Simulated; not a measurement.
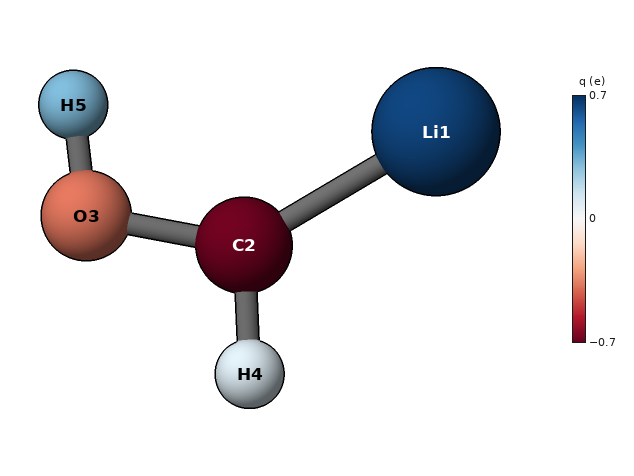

Atoms are coloured by their Mulliken charges. Charge 0, doublet. Computed geometry: PBE0-D4/def2-TZVP optimisation. No frequency run is at hand to confirm it as a minimum. Level of theory: UKS PBE0-D4/def2-TZVP.

Which atom carries the highest charge (most positive or least negative)?

Answer. Li1 (0.65 e).

And the lowest?

Answer. C2 (−0.68 e).

Give the Mulliken charges atom by atom.

```csv
atom,value (e)
Li1,0.65
C2,−0.68
O3,−0.37
H4,0.10
H5,0.31
```

Mulliken values depend strongly on the basis set and can even reverse the polarity of a bond.

Time and hardware: the PBE0-D4/def2-TZVP relaxation behind this (5 atoms in its input) needed 15 s (wall time) on 2 threads of Arm Neoverse V1. The host was shared, so the time is rough. The program was a development build.
